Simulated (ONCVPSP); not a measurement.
# An ONCV potential for copper, from input to tests

Task: generate the file, and judge it by its errors in other configurations, its logarithmic derivatives, its ghosts and its cutoff.

Method: ONCVPSP 4.0.1.1 (patched build), PBEsol, scalar-relativistic.

## 1. Settings

Typed settings, in words:

```
element                 : copper (Cu, Z = 29)
type                    : optimised norm-conserving Vanderbilt (ONCV)
frozen core             : [Ne]
valence charge          : 19
reference configuration : 3s2 3p6 3d10 4s1
partial waves           : 3s+4s: rc 1.25 bohr, ncon 5, nbas 8, qcut 12.1 1/bohr, 2 projectors; 3p: rc 0.90 bohr, ncon 4, nbas 8, qcut 16.6 1/bohr, 1 projector; 3d: rc 1.50 bohr, ncon 5, nbas 10, qcut 8.7 1/bohr, 2 projectors, debl 1.5 Ha
local potential         : polynomial inside 0.70 bohr (lpopt 4, dvloc0 0 Ha)
core correction         : Teter function, fcfact 3.75, rcfact 1.05
```

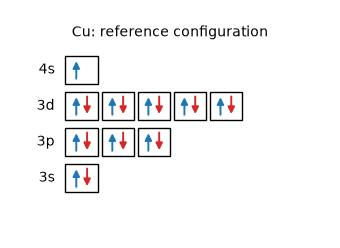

The outer shells as boxes. The arrows follow Hund's rule for the drawing; the calculation itself is spin-unpolarised.

## 2. Generating the potential

File Cu.dat:

```
# ATOM AND REFERENCE CONFIGURATION
# atsym  z   nc   nv     iexc    psfile
  Cu 29.00    3    4  -116133      upf
#
#   n    l    f
    1    0    2.00
    2    0    2.00
    2    1    6.00
    3    0    2.00
    3    1    6.00
    3    2   10.00
    4    0    1.00
#
# PSEUDOPOTENTIAL AND OPTIMIZATION
# lmax
    2
#
#   l,   rc,      ep,       ncon, nbas, qcut
    0    1.25    0.00    5    8   12.10
    1    0.90    0.00    4    8   16.60
    2    1.50    0.00    5   10    8.70
#
# LOCAL POTENTIAL
# lloc, lpopt,  rc(5),   dvloc0
    4    4    0.70    0.00
#
# VANDERBILT-KLEINMAN-BYLANDER PROJECTORs
# l, nproj, debl
    0    2    3.60
    1    1    2.70
    2    2    1.50
#
# MODEL CORE CHARGE
# icmod, fcfact, rcfact
    3    3.75    1.05
#
# LOG DERIVATIVE ANALYSIS
# epsh1, epsh2, depsh
   -6.00    5.00    0.04
#
# OUTPUT GRID
# rlmax, drl
    6.00    0.01
#
# TEST CONFIGURATIONS
# ncnf
    4
# nvcnf
#   n    l    f
    4
    3    0    2.00
    3    1    6.00
    3    2   10.00
    4    0    0.00
#
    4
    3    0    2.00
    3    1    6.00
    3    2    9.00
    4    0    0.00
#
    4
    3    0    2.00
    3    1    6.00
    3    2    8.00
    4    0    0.00
#
    5
    3    0    2.00
    3    1    6.00
    3    2    9.00
    4    0    1.00
    4    1    1.00
#
```

The run is started by

```console
$ oncvpsp.x < Cu.dat > Cu.out
```

What the program wrote to Cu.out (without the consistency checks and plot data):

```text
ONCVPSP  (Optimized Norm-Conservinng Vanderbilt PSeudopotential)
scalar-relativistic version 4.0.1.1, modified

#   n    l    f        energy (Ha)
    1    0    2.00    -3.2497347E+02
    2    0    2.00    -3.9007500E+01
    2    1    6.00    -3.3677990E+01
    3    0    2.00    -4.2042910E+00
    3    1    6.00    -2.6459231E+00
    3    2   10.00    -1.8594224E-01
    4    0    1.00    -1.6936025E-01

Reference configufation results
  iterations    41
  all-electron total energy (Ha)   -1.65349048D+03

Begin loop to  construct optimized pseudo wave functions
and semi-local pseudopoentials for all angular momenta

Calculating optimized projector #   1

 for l=   0

    Fraction of norm inside rc  0.958901
    Optimizing pswf for qcut=  12.08 a_B^-1,  ecut=  73.01 Ha
    Residual kinetic energy error=  7.46D-07 Ha

    Energy error per electron        Cutoff
         Ha          eV             Ha
         0.01000     0.27211       38.11
         0.00100     0.02721       49.87
         0.00010     0.00272       58.72
         0.00001     0.00027       65.67

Calculating optimized projector #   2

 for l=   0

    Fraction of norm inside rc  0.036179
    Optimizing pswf for qcut=  12.08 a_B^-1,  ecut=  73.01 Ha
    Residual kinetic energy error=  2.44D-07 Ha

    Energy error per electron        Cutoff
         Ha          eV             Ha
         0.01000     0.27211       19.03
         0.00100     0.02721       39.66
         0.00010     0.00272       52.01
         0.00001     0.00027       61.43

Calculating optimized projector #   1

 for l=   1

    Fraction of norm inside rc  0.731376
    Optimizing pswf for qcut=  16.61 a_B^-1,  ecut= 137.87 Ha
    Residual kinetic energy error=  5.81D-08 Ha

    Energy error per electron        Cutoff
         Ha          eV             Ha
         0.01000     0.27211       34.14
         0.00100     0.02721       72.68
         0.00010     0.00272       95.44
         0.00001     0.00027      111.42

   Wellstate for l =  2  n =  4
     eigenvalue =   1.3141
     asymptotic potential =   1.8141
     half-point radius =  2.5709

Calculating optimized projector #   1

 for l=   2

    Fraction of norm inside rc  0.816522
    Optimizing pswf for qcut=   8.70 a_B^-1,  ecut=  37.88 Ha
    Residual kinetic energy error=  2.09D-03 Ha

    Energy error per electron        Cutoff
         Ha          eV             Ha
         0.01000     0.27211       33.38
         0.00100     0.02721       53.56
         0.00010     0.00272      160.16
         0.00001     0.00027      203.29

Calculating optimized projector #   2

 for l=   2

    Fraction of norm inside rc  0.160060
    Optimizing pswf for qcut=   8.70 a_B^-1,  ecut=  37.88 Ha
    Residual kinetic energy error=  3.23D-03 Ha

    Energy error per electron        Cutoff
         Ha          eV             Ha
         0.01000     0.27211       34.33
         0.00100     0.02721       51.78
         0.00010     0.00272      161.41
         0.00001     0.00027      200.73

Construct Vanderbilt / Kleinmman-Bylander projectors

B matrix Hermiticity error, ll=   0
   1   2    4.2091E-04

  Orthonormal projector coefficients  1.8405E+01  3.3679E+00

B matrix Hermiticity error, ll=   2
   1   2    2.1202E-04

  Orthonormal projector coefficients -7.0290E+00 -4.4524E+00

Model core correction analysis
  based on d2Exc/dn_idn_j

d2excae - all-electron derivatives

   -4.240909D-02   -3.944669D-02   -2.751166D-02   -1.532318D-03
   -3.944685D-02   -3.792420D-02   -2.718616D-02   -1.868360D-03
   -2.751200D-02   -2.718637D-02   -2.463616D-02   -7.531538D-03
   -1.532249D-03   -1.868159D-03   -7.528075D-03   -3.748604D-02

d2excps - pseudofunction derivatives with no core correction

   -4.981338D-02   -4.378204D-02   -2.656103D-02   -2.061535D-03
   -4.378305D-02   -4.157765D-02   -2.717907D-02   -2.176122D-03
   -2.656126D-02   -2.717924D-02   -2.567773D-02   -7.351790D-03
   -2.061605D-03   -2.175942D-03   -7.348323D-03   -3.750906D-02

rms 2nd derivative error    2.615776E-03

rmatch, rhocmatch    0.3715   54.6508

Teter function model core charge with specified parameters

d2excps - pseudofunction derivatives with core correction

   -4.470644D-02   -4.218295D-02   -2.648880D-02   -1.790408D-03
   -4.218306D-02   -4.068138D-02   -2.707499D-02   -2.092848D-03
   -2.648903D-02   -2.707518D-02   -2.563153D-02   -7.349418D-03
   -1.790357D-03   -2.092665D-03   -7.345951D-03   -3.749461D-02

rms 2nd derivative error    1.397820E-03

Pseudoatom total energy -188.513255

Diagnostic tests using Vanderbilt-Kleinman-Bylander pseudopotentials
  1 or more projectors used as specified by nproj input data

   l    rcore       rmatch      e in        delta e   norm test  slope test

   0   1.2513936   1.2893886  -4.2042910   0.0000107   1.0002374   1.0002166
   0   1.2513936   1.2893886  -0.1693602   0.0000048   1.0000440   1.0000338

   1   0.9005441   0.9278866  -2.6459231  -0.0000578   0.9999896   1.0000325

   2   1.5063689   1.5521055  -0.1859422  -0.0000018   1.0001265   1.0001343
   2   1.5063689   1.5521055   1.3140578   0.0000175   1.0002310   1.0002310

 Testing for bound ghosts
   n   l    E NL Schr. Eq   E Basis Diag.   E Cutoff

   1   0       -4.204280       -4.204277    168.79
   2   0       -0.169355       -0.000788    168.79

   2   1       -2.645981       -2.644679    274.26

   3   2       -0.185944       -0.183299    244.36

 Testing for highly-localized positive-energy ghosts
       l    <radius>/rc     E Basis Diag.   E Cutoff

Test configuration 0

   n   l     f        eae           eps        diff
   1   0  2.0000 -324.97347039
   2   0  2.0000  -39.00749990
   2   1  6.0000  -33.67798976
   3   0  2.0000   -4.20429104   -4.20428030    1.07D-05
   3   1  6.0000   -2.64592314   -2.64598096   -5.78D-05
   3   2 10.0000   -0.18594224   -0.18594402   -1.78D-06
   4   0  1.0000   -0.16936025   -0.16935541    4.84D-06

    Total energies and differences
      AE_ref= -1.65349048D+03  AE_tst= -1.65349048D+03  dif=  0.00D+00
      PS_ref= -1.88513255D+02  PS_tst= -1.88513255D+02  dif=  8.53D-14
      PSP excitation error= -8.53D-14

Test configuration 1

   n   l     f        eae           eps        diff
   1   0  2.0000 -325.28907822
   2   0  2.0000  -39.31314948
   2   1  6.0000  -33.98450218
   3   0  2.0000   -4.51954537   -4.51936724    1.78D-04
   3   1  6.0000   -2.96243084   -2.96191244    5.18D-04
   3   2 10.0000   -0.50135177   -0.50184791   -4.96D-04

    Total energies and differences
      AE_ref= -1.65349048D+03  AE_tst= -1.65319260D+03  dif=  2.98D-01
      PS_ref= -1.88513255D+02  PS_tst= -1.88215682D+02  dif=  2.98D-01
      PSP excitation error=  3.04D-04

Test configuration 2

   n   l     f        eae           eps        diff
   1   0  2.0000 -325.91458699
   2   0  2.0000  -39.95090070
   2   1  6.0000  -34.62084051
   3   0  2.0000   -5.14282741   -5.14186809    9.59D-04
   3   1  6.0000   -3.58067272   -3.57998233    6.90D-04
   3   2  9.0000   -1.08797326   -1.08652856    1.44D-03

    Total energies and differences
      AE_ref= -1.65349048D+03  AE_tst= -1.65240935D+03  dif=  1.08D+00
      PS_ref= -1.88513255D+02  PS_tst= -1.87432387D+02  dif=  1.08D+00
      PSP excitation error=  2.65D-04

Test configuration 3

psatom: WARNING lschvkbb convergence error n,l,iter=   3   2   3
ea(ii),et,emin,emax -1.859440E-01 -2.045384E-01 -2.045384E-01 -2.045384E-01
run_config: WARNING for fully non-local PS atom, stg. 1
 WARNING no output for configuration 4

Test configuration 4

   n   l     f        eae           eps        diff
   1   0  2.0000 -325.24255303
   2   0  2.0000  -39.29375499
   2   1  6.0000  -33.96235990
   3   0  2.0000   -4.47626538   -4.47349792    2.77D-03
   3   1  6.0000   -2.91337700   -2.91151272    1.86D-03
   3   2  9.0000   -0.42641368   -0.42291626    3.50D-03
   4   0  1.0000   -0.26285469   -0.26304420   -1.90D-04
   4   1  1.0000   -0.07730706   -0.07755328   -2.46D-04

    Total energies and differences
      AE_ref= -1.65349048D+03  AE_tst= -1.65323819D+03  dif=  2.52D-01
      PS_ref= -1.88513255D+02  PS_tst= -1.88262489D+02  dif=  2.51D-01
      PSP excitation error=  1.52D-03
```

Wall time 5.6 s (1 thread of Neoverse-N1, shared host).

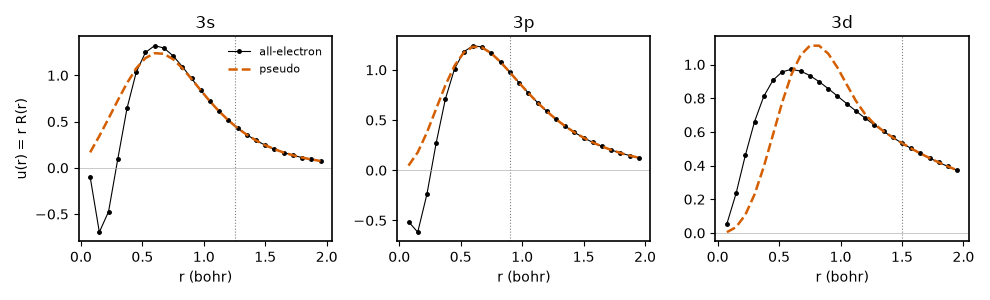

Bound waves of the atom and their pseudo partners (3s, 3p, 3d), with the matching radii dotted. The curves join 26 sampled radii, too few to resolve the innermost nodes.

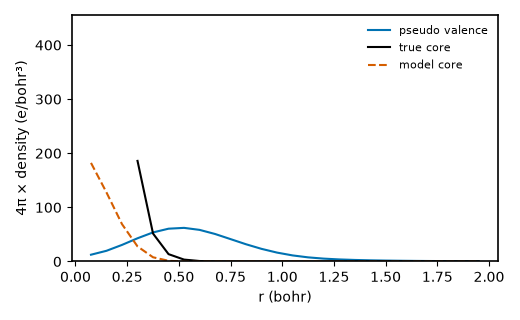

Valence density, true core and model core. The true core is left out near the nucleus, where the program caps it.

## 3. The configuration tests of the same run

1 test gave no usable energy difference (3s2 3p6 3d8 4s0).

Energies count from the reference configuration 3s2 3p6 3d10 4s1; the error is all-electron less pseudo.

```csv
valence configuration,charge,ΔE all-electron (eV),error AE − PS (meV)
3s2 3p6 3d10 4s0,+1,8.106,+8.3
3s2 3p6 3d9 4s0,+2,29.419,+7.2
3s2 3p6 3d9 4s1 4p1,0,6.865,+41
```

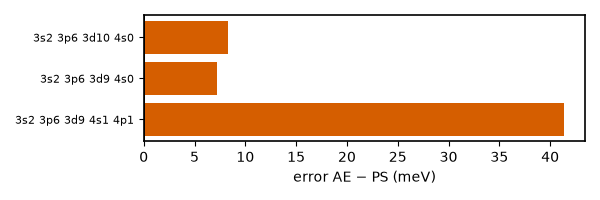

Error of the potential in each test configuration.

## 4. Logarithmic derivatives

Taken from the files of the generation run. The phase is arctan(r·R′/R) of the radial function R, unwrapped, with energies in Ha. A pole is an energy at which the radial function vanishes at the test radius. The pseudo phase is shifted by a multiple of π to meet the all-electron one at the reference energy. Levels narrower than the energy grid can be missing from the poles. The last column is the largest difference on the grid between −0.5 and +0.5 Ha.

```tsv
channel	radius (bohr)	reference (Ha)	poles AE	poles PS	window around the reference with phases within 0.05 rad (Ha)	largest difference near zero (rad)
s	1.27	-0.17	-3.67	-3.67	the whole range	0.000
p	0.91	-2.65	0.95	0.90	the whole range	0.003
d	1.52	-0.19	0.28	0.28	the whole range	0.000
```

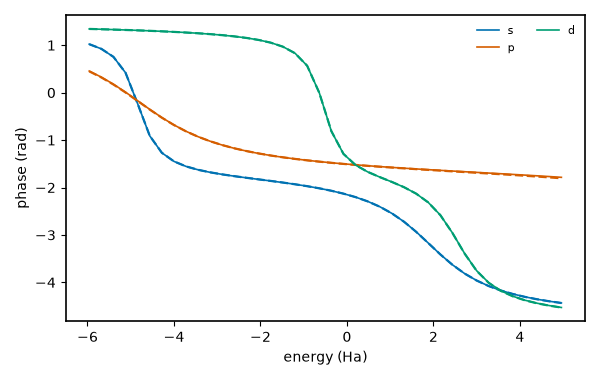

All-electron (solid) and pseudo (dashed) phases against energy.

## 5. Convergence and ghost test

Read off the output, the cutoffs (Ha) at which the residual kinetic energy of the hardest occupied pseudo-wave falls to 1 and 0.1 mHa per electron: 73 Ha and 160 Ha.

The program's own ghost test: no bound ghost flagged; no localised positive-energy state flagged.

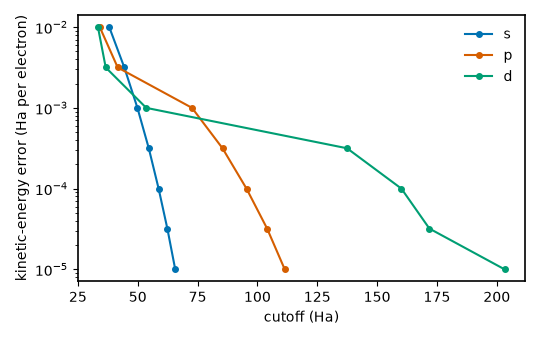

Convergence profile of the first projector's wave in each channel.

## 6. Summary of results

| quantity | value |
| --- | --- |
| cutoffs for 1 and 0.1 mHa per electron, occupied waves | 73 Ha and 160 Ha |
| bound ghosts | none found |
| GHOST(+) flags | none at low energy |
| largest test error (AE − PS) | +41 meV, for 3s2 3p6 3d9 4s1 4p1 (1 test unsolved) |
| largest phase difference near zero energy, channels read | 0.003 rad |
| rms error of d²Exc/dn², without and with the model core | 2.62 and 1.40 mHa |

**Reading.** By total energies transferability is fair where solved: the largest error is 41 meV on 6.9 eV, for 3s2 3p6 3d9 4s1 4p1. Of the tests 1 gave no usable energy difference, which is a warning in itself. It counts as very hard, with 73 Ha needed at the looser tolerance. At the looser tolerance the 3p wave is the slowest; 3d needs 54 Ha. The program's ghost test flags no bound state. Near zero energy the phases of the channels with partial waves agree within 0.003 rad. All of this concerns the isolated atom, not yet a solid.
